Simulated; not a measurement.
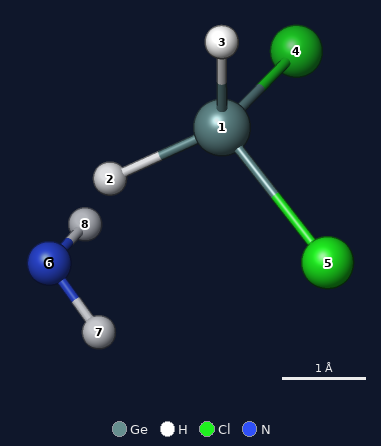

The structure as given in the input (ball-and-stick view, seen at a tilt; atoms are numbered from 1 in the order of the input). Sticks mark near contacts.

**GeNH₄Cl₂: molecular dynamics (part 1 of 5)**

GeNH₄Cl₂, multiplicity 2, computed with UKS PBE0-D4/def2-SVP.

It belongs to a series of runs on one base structure; here: dynamics from the highest image of the converged band. Figures and captions count atoms from 1; the log counts them from 0 in places.

### Input file
```yaml
crystal:
  periodic: [false, false, false]
  atoms:
    - { symbol: Ge, position_ang: [0.20737, -0.049524, 0.124996] }
    - { symbol: H, position_ang: [0.711597, -0.210978, 1.596766] }
    - { symbol: H, position_ang: [1.217321, -0.112136, -1.02688] }
    - { symbol: Cl, position_ang: [-0.792943, 1.862881, 0.026434] }
    - { symbol: Cl, position_ang: [-1.281752, -1.573637, -0.214343] }
    - { symbol: "N", position_ang: [0.190103, -0.064273, 3.316641] }
    - { symbol: H, position_ang: [-0.614456, -0.711503, 3.281335] }
    - { symbol: H, position_ang: [-0.266841, 0.859171, 3.24025] }
magnetization:
  spin_polarized: true
  initial_magnetization: 1
basis:
  gaussian: { orbitals: def2-SVP }
hamiltonian:
  xc: pbe0
  dispersion: d4
md:
  timestep: 0.5
  n_steps: 200
  ensemble: nve
  temperature: 100.0
  initial_velocities: maxwell_boltzmann
  seed: 6729
```

Run on 4 threads of Arm Neoverse V1, 24 GiB of memory available, shared host.

Launched with:
```bash
dft run input.yaml --threads 4 --pin off --max-ram 5120MiB --backend cpu --events-out ev --progress --plain --runs-dir out
```

### Log
```
Engine: dft, aarch64-unknown-linux-gnu
Functional definition: PBE0
  parameter a = 0.25
  parameter kappa = 0.804
  parameter beta = 0.06672455060314922
  exchange = (1 - a)*pbe_x(kappa = kappa, mu = beta*pi^2/3) + a*exact_x
  correlation = pbe_c(beta = beta)
1061 factors; integrals over basis functions are off by at most 3.0e-4 eV
mean field evaluation 1: about -83078.0599 eV, gradient 3.7e1 eV
mean field evaluation 2: about -83005.7501 eV, gradient 9.2e1 eV
mean field evaluation 4: about -83085.2656 eV, gradient 5.1e0 eV
mean field evaluation 8: about -83085.4668 eV, gradient 3.6e-1 eV
mean field evaluation 16: about -83085.4690 eV, gradient 1.3e-3 eV
mean field -83085.46897221 eV, -3053.3346673750 hartree, gradient 4.0e-5 eV, S^2 0.754812; 0 other end points of the search recorded, 0 dependent functions left out
the calculation of the forces begins
reference -83085.46899736 eV, -3053.3346682992 hartree; 39, 38 occupied and 63, 64 virtual orbitals, 1061 factors
md step     0: t =     0.00 fs  T =   100.0 K  F+E_penalty+E_count = -83085.62497156 eV  E_kin = 0.077556 eV  conserved = -83085.54741556 eV  (34 SCF iters)
these checks for a lower state are left out or cut short: starts, cluster_reference, orbital_swaps, neighbouring_geometries, increment
1061 factors; integrals over basis functions are off by at most 3.0e-4 eV
mean field -83085.46846844 eV, -3053.3346488621 hartree, gradient 9.4e-6 eV, S^2 0.754800; 0 other end points of the search recorded, 0 dependent functions left out
the calculation of the forces begins
reference -83085.46849360 eV, -3053.3346497864 hartree; 39, 38 occupied and 63, 64 virtual orbitals, 1061 factors
md step     1: t =     0.50 fs  T =    99.3 K  F+E_penalty+E_count = -83085.62442238 eV  E_kin = 0.077012 eV  conserved = -83085.54741006 eV  (32 SCF iters)
[... from here on the SCF iterations and repeated set-up lines of each step are left out, up to the last step ...]
md step     2: t =     1.00 fs  T =    97.4 K  F+E_penalty+E_count = -83085.62295364 eV  E_kin = 0.075559 eV  conserved = -83085.54739417 eV  (32 SCF iters)
md step     3: t =     1.50 fs  T =    94.7 K  F+E_penalty+E_count = -83085.62081769 eV  E_kin = 0.073444 eV  conserved = -83085.54737326 eV  (32 SCF iters)
md step     4: t =     2.00 fs  T =    91.5 K  F+E_penalty+E_count = -83085.61834520 eV  E_kin = 0.070991 eV  conserved = -83085.54735433 eV  (32 SCF iters)
md step     5: t =     2.50 fs  T =    88.3 K  F+E_penalty+E_count = -83085.61583504 eV  E_kin = 0.068492 eV  conserved = -83085.54734345 eV  (32 SCF iters)
md step     6: t =     3.00 fs  T =    85.3 K  F+E_penalty+E_count = -83085.61346288 eV  E_kin = 0.066120 eV  conserved = -83085.54734251 eV  (30 SCF iters)
md step     7: t =     3.50 fs  T =    82.4 K  F+E_penalty+E_count = -83085.61124931 eV  E_kin = 0.063900 eV  conserved = -83085.54734915 eV  (32 SCF iters)
md step     8: t =     4.00 fs  T =    79.6 K  F+E_penalty+E_count = -83085.60909543 eV  E_kin = 0.061737 eV  conserved = -83085.54735812 eV  (31 SCF iters)
md step     9: t =     4.50 fs  T =    76.7 K  F+E_penalty+E_count = -83085.60686382 eV  E_kin = 0.059500 eV  conserved = -83085.54736401 eV  (31 SCF iters)
md step    10: t =     5.00 fs  T =    73.6 K  F+E_penalty+E_count = -83085.60446225 eV  E_kin = 0.057099 eV  conserved = -83085.54736371 eV  (30 SCF iters)
md step    11: t =     5.50 fs  T =    70.3 K  F+E_penalty+E_count = -83085.60189264 eV  E_kin = 0.054535 eV  conserved = -83085.54735752 eV  (31 SCF iters)
md step    12: t =     6.00 fs  T =    66.9 K  F+E_penalty+E_count = -83085.59924823 eV  E_kin = 0.051900 eV  conserved = -83085.54734845 eV  (31 SCF iters)
md step    13: t =     6.50 fs  T =    63.6 K  F+E_penalty+E_count = -83085.59666725 eV  E_kin = 0.049327 eV  conserved = -83085.54734071 eV  (31 SCF iters)
md step    14: t =     7.00 fs  T =    60.5 K  F+E_penalty+E_count = -83085.59426774 eV  E_kin = 0.046930 eV  conserved = -83085.54733807 eV  (31 SCF iters)
md step    15: t =     7.50 fs  T =    57.7 K  F+E_penalty+E_count = -83085.59209042 eV  E_kin = 0.044749 eV  conserved = -83085.54734181 eV  (31 SCF iters)
md step    16: t =     8.00 fs  T =    55.1 K  F+E_penalty+E_count = -83085.59007452 eV  E_kin = 0.042723 eV  conserved = -83085.54735107 eV  (32 SCF iters)
md step    17: t =     8.50 fs  T =    52.5 K  F+E_penalty+E_count = -83085.58807365 eV  E_kin = 0.040711 eV  conserved = -83085.54736235 eV  (32 SCF iters)
md step    18: t =     9.00 fs  T =    49.7 K  F+E_penalty+E_count = -83085.58591096 eV  E_kin = 0.038540 eV  conserved = -83085.54737079 eV  (31 SCF iters)
md step    19: t =     9.50 fs  T =    46.5 K  F+E_penalty+E_count = -83085.58345592 eV  E_kin = 0.036084 eV  conserved = -83085.54737175 eV  (31 SCF iters)
md step    20: t =    10.00 fs  T =    43.0 K  F+E_penalty+E_count = -83085.58069638 eV  E_kin = 0.033334 eV  conserved = -83085.54736277 eV  (32 SCF iters)
md step    21: t =    10.50 fs  T =    39.2 K  F+E_penalty+E_count = -83085.57777584 eV  E_kin = 0.030431 eV  conserved = -83085.54734506 eV  (36 SCF iters)
md step    22: t =    11.00 fs  T =    35.7 K  F+E_penalty+E_count = -83085.57497324 eV  E_kin = 0.027650 eV  conserved = -83085.54732367 eV  (32 SCF iters)
md step    23: t =    11.50 fs  T =    32.6 K  F+E_penalty+E_count = -83085.57262358 eV  E_kin = 0.025318 eV  conserved = -83085.54730589 eV  (31 SCF iters)
md step    24: t =    12.00 fs  T =    30.6 K  F+E_penalty+E_count = -83085.57100421 eV  E_kin = 0.023706 eV  conserved = -83085.54729831 eV  (30 SCF iters)
md step    25: t =    12.50 fs  T =    29.6 K  F+E_penalty+E_count = -83085.57023301 eV  E_kin = 0.022929 eV  conserved = -83085.54730383 eV  (30 SCF iters)
md step    26: t =    13.00 fs  T =    29.5 K  F+E_penalty+E_count = -83085.57022407 eV  E_kin = 0.022904 eV  conserved = -83085.54732015 eV  (31 SCF iters)
md step    27: t =    13.50 fs  T =    30.1 K  F+E_penalty+E_count = -83085.57072294 eV  E_kin = 0.023382 eV  conserved = -83085.54734088 eV  (32 SCF iters)
md step    28: t =    14.00 fs  T =    31.0 K  F+E_penalty+E_count = -83085.57140512 eV  E_kin = 0.024047 eV  conserved = -83085.54735843 eV  (32 SCF iters)
md step    29: t =    14.50 fs  T =    31.8 K  F+E_penalty+E_count = -83085.57199379 eV  E_kin = 0.024627 eV  conserved = -83085.54736722 eV  (31 SCF iters)
md step    30: t =    15.00 fs  T =    32.2 K  F+E_penalty+E_count = -83085.57234745 eV  E_kin = 0.024982 eV  conserved = -83085.54736561 eV  (32 SCF iters)
md step    31: t =    15.50 fs  T =    32.4 K  F+E_penalty+E_count = -83085.57248696 eV  E_kin = 0.025131 eV  conserved = -83085.54735596 eV  (31 SCF iters)
md step    32: t =    16.00 fs  T =    32.5 K  F+E_penalty+E_count = -83085.57256011 eV  E_kin = 0.025217 eV  conserved = -83085.54734317 eV  (31 SCF iters)
md step    33: t =    16.50 fs  T =    32.8 K  F+E_penalty+E_count = -83085.57276517 eV  E_kin = 0.025433 eV  conserved = -83085.54733250 eV  (31 SCF iters)
md step    34: t =    17.00 fs  T =    33.4 K  F+E_penalty+E_count = -83085.57326671 eV  E_kin = 0.025939 eV  conserved = -83085.54732816 eV  (31 SCF iters)
md step    35: t =    17.50 fs  T =    34.6 K  F+E_penalty+E_count = -83085.57413217 eV  E_kin = 0.026801 eV  conserved = -83085.54733148 eV  (32 SCF iters)
md step    36: t =    18.00 fs  T =    36.1 K  F+E_penalty+E_count = -83085.57531092 eV  E_kin = 0.027970 eV  conserved = -83085.54734082 eV  (31 SCF iters)
md step    37: t =    18.50 fs  T =    37.8 K  F+E_penalty+E_count = -83085.57665973 eV  E_kin = 0.029308 eV  conserved = -83085.54735211 eV  (31 SCF iters)
md step    38: t =    19.00 fs  T =    39.5 K  F+E_penalty+E_count = -83085.57800494 eV  E_kin = 0.030644 eV  conserved = -83085.54736063 eV  (31 SCF iters)
md step    39: t =    19.50 fs  T =    41.1 K  F+E_penalty+E_count = -83085.57921653 eV  E_kin = 0.031854 eV  conserved = -83085.54736267 eV  (31 SCF iters)
md step    40: t =    20.00 fs  T =    42.4 K  F+E_penalty+E_count = -83085.58026449 eV  E_kin = 0.032907 eV  conserved = -83085.54735766 eV  (31 SCF iters)
md step    41: t =    20.50 fs  T =    43.7 K  F+E_penalty+E_count = -83085.58122871 eV  E_kin = 0.033880 eV  conserved = -83085.54734828 eV  (30 SCF iters)
md step    42: t =    21.00 fs  T =    45.0 K  F+E_penalty+E_count = -83085.58225417 eV  E_kin = 0.034914 eV  conserved = -83085.54734010 eV  (30 SCF iters)
md step    43: t =    21.50 fs  T =    46.6 K  F+E_penalty+E_count = -83085.58346552 eV  E_kin = 0.036127 eV  conserved = -83085.54733868 eV  (30 SCF iters)
md step    44: t =    22.00 fs  T =    48.4 K  F+E_penalty+E_count = -83085.58488167 eV  E_kin = 0.037535 eV  conserved = -83085.54734676 eV  (29 SCF iters)
md step    45: t =    22.50 fs  T =    50.3 K  F+E_penalty+E_count = -83085.58637399 eV  E_kin = 0.039011 eV  conserved = -83085.54736257 eV  (36 SCF iters)
md step    46: t =    23.00 fs  T =    52.0 K  F+E_penalty+E_count = -83085.58769405 eV  E_kin = 0.040314 eV  conserved = -83085.54738040 eV  (28 SCF iters)
md step    47: t =    23.50 fs  T =    53.1 K  F+E_penalty+E_count = -83085.58856159 eV  E_kin = 0.041168 eV  conserved = -83085.54739327 eV  (30 SCF iters)
md step    48: t =    24.00 fs  T =    53.4 K  F+E_penalty+E_count = -83085.58877332 eV  E_kin = 0.041377 eV  conserved = -83085.54739587 eV  (31 SCF iters)
md step    49: t =    24.50 fs  T =    52.7 K  F+E_penalty+E_count = -83085.58828548 eV  E_kin = 0.040899 eV  conserved = -83085.54738677 eV  (31 SCF iters)
md step    50: t =    25.00 fs  T =    51.4 K  F+E_penalty+E_count = -83085.58723729 eV  E_kin = 0.039869 eV  conserved = -83085.54736865 eV  (31 SCF iters)
md step    51: t =    25.50 fs  T =    49.7 K  F+E_penalty+E_count = -83085.58590982 eV  E_kin = 0.038563 eV  conserved = -83085.54734706 eV  (31 SCF iters)
md step    52: t =    26.00 fs  T =    48.1 K  F+E_penalty+E_count = -83085.58463968 eV  E_kin = 0.037311 eV  conserved = -83085.54732836 eV  (31 SCF iters)
md step    53: t =    26.50 fs  T =    46.9 K  F+E_penalty+E_count = -83085.58371948 eV  E_kin = 0.036402 eV  conserved = -83085.54731763 eV  (31 SCF iters)
md step    54: t =    27.00 fs  T =    46.4 K  F+E_penalty+E_count = -83085.58331767 eV  E_kin = 0.036000 eV  conserved = -83085.54731722 eV  (31 SCF iters)
md step    55: t =    27.50 fs  T =    46.6 K  F+E_penalty+E_count = -83085.58344124 eV  E_kin = 0.036115 eV  conserved = -83085.54732619 eV  (31 SCF iters)
md step    56: t =    28.00 fs  T =    47.2 K  F+E_penalty+E_count = -83085.58395092 eV  E_kin = 0.036610 eV  conserved = -83085.54734062 eV  (30 SCF iters)
md step    57: t =    28.50 fs  T =    48.1 K  F+E_penalty+E_count = -83085.58462314 eV  E_kin = 0.037268 eV  conserved = -83085.54735483 eV  (31 SCF iters)
md step    58: t =    29.00 fs  T =    48.8 K  F+E_penalty+E_count = -83085.58523826 eV  E_kin = 0.037875 eV  conserved = -83085.54736346 eV  (31 SCF iters)
md step    59: t =    29.50 fs  T =    49.4 K  F+E_penalty+E_count = -83085.58566398 eV  E_kin = 0.038301 eV  conserved = -83085.54736341 eV  (32 SCF iters)
md step    60: t =    30.00 fs  T =    49.7 K  F+E_penalty+E_count = -83085.58590221 eV  E_kin = 0.038547 eV  conserved = -83085.54735542 eV  (32 SCF iters)
md step    61: t =    30.50 fs  T =    49.9 K  F+E_penalty+E_count = -83085.58607780 eV  E_kin = 0.038734 eV  conserved = -83085.54734365 eV  (32 SCF iters)
md step    62: t =    31.00 fs  T =    50.3 K  F+E_penalty+E_count = -83085.58637323 eV  E_kin = 0.039039 eV  conserved = -83085.54733399 eV  (31 SCF iters)
md step    63: t =    31.50 fs  T =    51.1 K  F+E_penalty+E_count = -83085.58693737 eV  E_kin = 0.039606 eV  conserved = -83085.54733120 eV  (31 SCF iters)
md step    64: t =    32.00 fs  T =    52.2 K  F+E_penalty+E_count = -83085.58781280 eV  E_kin = 0.040476 eV  conserved = -83085.54733645 eV  (31 SCF iters)
md step    65: t =    32.50 fs  T =    53.6 K  F+E_penalty+E_count = -83085.58891789 eV  E_kin = 0.041571 eV  conserved = -83085.54734681 eV  (31 SCF iters)
md step    66: t =    33.00 fs  T =    55.1 K  F+E_penalty+E_count = -83085.59009162 eV  E_kin = 0.042735 eV  conserved = -83085.54735697 eV  (32 SCF iters)
md step    67: t =    33.50 fs  T =    56.5 K  F+E_penalty+E_count = -83085.59117634 eV  E_kin = 0.043815 eV  conserved = -83085.54736173 eV  (31 SCF iters)
md step    68: t =    34.00 fs  T =    57.7 K  F+E_penalty+E_count = -83085.59209685 eV  E_kin = 0.044738 eV  conserved = -83085.54735878 eV  (31 SCF iters)
md step    69: t =    34.50 fs  T =    58.7 K  F+E_penalty+E_count = -83085.59289762 eV  E_kin = 0.045548 eV  conserved = -83085.54734928 eV  (35 SCF iters)
md step    70: t =    35.00 fs  T =    59.8 K  F+E_penalty+E_count = -83085.59372490 eV  E_kin = 0.046387 eV  conserved = -83085.54733748 eV  (31 SCF iters)
md step    71: t =    35.50 fs  T =    61.2 K  F+E_penalty+E_count = -83085.59476302 eV  E_kin = 0.047435 eV  conserved = -83085.54732837 eV  (31 SCF iters)
md step    72: t =    36.00 fs  T =    63.0 K  F+E_penalty+E_count = -83085.59615402 eV  E_kin = 0.048828 eV  conserved = -83085.54732639 eV  (31 SCF iters)
md step    73: t =    36.50 fs  T =    65.2 K  F+E_penalty+E_count = -83085.59792921 eV  E_kin = 0.050596 eV  conserved = -83085.54733354 eV  (31 SCF iters)
md step    74: t =    37.00 fs  T =    67.9 K  F+E_penalty+E_count = -83085.59997802 eV  E_kin = 0.052629 eV  conserved = -83085.54734860 eV  (31 SCF iters)
md step    75: t =    37.50 fs  T =    70.5 K  F+E_penalty+E_count = -83085.60206583 eV  E_kin = 0.054698 eV  conserved = -83085.54736768 eV  (31 SCF iters)
md step    76: t =    38.00 fs  T =    72.9 K  F+E_penalty+E_count = -83085.60389602 eV  E_kin = 0.056511 eV  conserved = -83085.54738506 eV  (31 SCF iters)
md step    77: t =    38.50 fs  T =    74.5 K  F+E_penalty+E_count = -83085.60519956 eV  E_kin = 0.057804 eV  conserved = -83085.54739517 eV  (31 SCF iters)
md step    78: t =    39.00 fs  T =    75.3 K  F+E_penalty+E_count = -83085.60582226 eV  E_kin = 0.058428 eV  conserved = -83085.54739458 eV  (30 SCF iters)
md step    79: t =    39.50 fs  T =    75.3 K  F+E_penalty+E_count = -83085.60577707 eV  E_kin = 0.058394 eV  conserved = -83085.54738351 eV  (31 SCF iters)
md step    80: t =    40.00 fs  T =    74.6 K  F+E_penalty+E_count = -83085.60523849 eV  E_kin = 0.057872 eV  conserved = -83085.54736667 eV  (30 SCF iters)
md step    81: t =    40.50 fs  T =    73.7 K  F+E_penalty+E_count = -83085.60447335 eV  E_kin = 0.057123 eV  conserved = -83085.54735024 eV  (31 SCF iters)
md step    82: t =    41.00 fs  T =    72.7 K  F+E_penalty+E_count = -83085.60373794 eV  E_kin = 0.056397 eV  conserved = -83085.54734079 eV  (31 SCF iters)
md step    83: t =    41.50 fs  T =    72.0 K  F+E_penalty+E_count = -83085.60317966 eV  E_kin = 0.055838 eV  conserved = -83085.54734138 eV  (31 SCF iters)
md step    84: t =    42.00 fs  T =    71.5 K  F+E_penalty+E_count = -83085.60278993 eV  E_kin = 0.055439 eV  conserved = -83085.54735081 eV  (31 SCF iters)
md step    85: t =    42.50 fs  T =    71.0 K  F+E_penalty+E_count = -83085.60242473 eV  E_kin = 0.055061 eV  conserved = -83085.54736396 eV  (31 SCF iters)
md step    86: t =    43.00 fs  T =    70.3 K  F+E_penalty+E_count = -83085.60188005 eV  E_kin = 0.054505 eV  conserved = -83085.54737498 eV  (31 SCF iters)
md step    87: t =    43.50 fs  T =    69.1 K  F+E_penalty+E_count = -83085.60098223 eV  E_kin = 0.053602 eV  conserved = -83085.54737987 eV  (31 SCF iters)
md step    88: t =    44.00 fs  T =    67.4 K  F+E_penalty+E_count = -83085.59965357 eV  E_kin = 0.052276 eV  conserved = -83085.54737749 eV  (32 SCF iters)
md step    89: t =    44.50 fs  T =    65.2 K  F+E_penalty+E_count = -83085.59793163 eV  E_kin = 0.050562 eV  conserved = -83085.54736945 eV  (32 SCF iters)
md step    90: t =    45.00 fs  T =    62.6 K  F+E_penalty+E_count = -83085.59594273 eV  E_kin = 0.048583 eV  conserved = -83085.54735935 eV  (32 SCF iters)
md step    91: t =    45.50 fs  T =    60.0 K  F+E_penalty+E_count = -83085.59384658 eV  E_kin = 0.046496 eV  conserved = -83085.54735088 eV  (32 SCF iters)
md step    92: t =    46.00 fs  T =    57.3 K  F+E_penalty+E_count = -83085.59177788 eV  E_kin = 0.044431 eV  conserved = -83085.54734661 eV  (36 SCF iters)
md step    93: t =    46.50 fs  T =    54.7 K  F+E_penalty+E_count = -83085.58980591 eV  E_kin = 0.042459 eV  conserved = -83085.54734707 eV  (32 SCF iters)
md step    94: t =    47.00 fs  T =    52.3 K  F+E_penalty+E_count = -83085.58792562 eV  E_kin = 0.040575 eV  conserved = -83085.54735069 eV  (31 SCF iters)
md step    95: t =    47.50 fs  T =    49.9 K  F+E_penalty+E_count = -83085.58608260 eV  E_kin = 0.038728 eV  conserved = -83085.54735429 eV  (31 SCF iters)
md step    96: t =    48.00 fs  T =    47.5 K  F+E_penalty+E_count = -83085.58422325 eV  E_kin = 0.036869 eV  conserved = -83085.54735426 eV  (32 SCF iters)
md step    97: t =    48.50 fs  T =    45.1 K  F+E_penalty+E_count = -83085.58235101 eV  E_kin = 0.035003 eV  conserved = -83085.54734813 eV  (32 SCF iters)
md step    98: t =    49.00 fs  T =    42.8 K  F+E_penalty+E_count = -83085.58056445 eV  E_kin = 0.033229 eV  conserved = -83085.54733593 eV  (32 SCF iters)
md step    99: t =    49.50 fs  T =    40.9 K  F+E_penalty+E_count = -83085.57905535 eV  E_kin = 0.031735 eV  conserved = -83085.54732080 eV  (31 SCF iters)
md step   100: t =    50.00 fs  T =    39.7 K  F+E_penalty+E_count = -83085.57805910 eV  E_kin = 0.030751 eV  conserved = -83085.54730811 eV  (31 SCF iters)
md step   101: t =    50.50 fs  T =    39.3 K  F+E_penalty+E_count = -83085.57777135 eV  E_kin = 0.030468 eV  conserved = -83085.54730329 eV  (32 SCF iters)
md step   102: t =    51.00 fs  T =    39.9 K  F+E_penalty+E_count = -83085.57826437 eV  E_kin = 0.030955 eV  conserved = -83085.54730911 eV  (30 SCF iters)
md step   103: t =    51.50 fs  T =    41.4 K  F+E_penalty+E_count = -83085.57944294 eV  E_kin = 0.032118 eV  conserved = -83085.54732479 eV  (31 SCF iters)
md step   104: t =    52.00 fs  T =    43.5 K  F+E_penalty+E_count = -83085.58106105 eV  E_kin = 0.033716 eV  conserved = -83085.54734533 eV  (31 SCF iters)
md step   105: t =    52.50 fs  T =    45.7 K  F+E_penalty+E_count = -83085.58279746 eV  E_kin = 0.035433 eV  conserved = -83085.54736426 eV  (30 SCF iters)
md step   106: t =    53.00 fs  T =    47.7 K  F+E_penalty+E_count = -83085.58435619 eV  E_kin = 0.036980 eV  conserved = -83085.54737610 eV  (29 SCF iters)
md step   107: t =    53.50 fs  T =    49.2 K  F+E_penalty+E_count = -83085.58555239 eV  E_kin = 0.038174 eV  conserved = -83085.54737822 eV  (30 SCF iters)
md step   108: t =    54.00 fs  T =    50.3 K  F+E_penalty+E_count = -83085.58635339 eV  E_kin = 0.038982 eV  conserved = -83085.54737148 eV  (31 SCF iters)
md step   109: t =    54.50 fs  T =    50.9 K  F+E_penalty+E_count = -83085.58686619 eV  E_kin = 0.039507 eV  conserved = -83085.54735935 eV  (32 SCF iters)
md step   110: t =    55.00 fs  T =    51.5 K  F+E_penalty+E_count = -83085.58728282 eV  E_kin = 0.039936 eV  conserved = -83085.54734652 eV  (32 SCF iters)
md step   111: t =    55.50 fs  T =    52.2 K  F+E_penalty+E_count = -83085.58780665 eV  E_kin = 0.040469 eV  conserved = -83085.54733727 eV  (31 SCF iters)
```

Time and hardware: the PBE0-D4/def2-SVP dynamics run behind this (8 atoms in its input) needed 8.1 min of wall time on 4 threads of Arm Neoverse V1. The machine was shared, and the program was a development build.
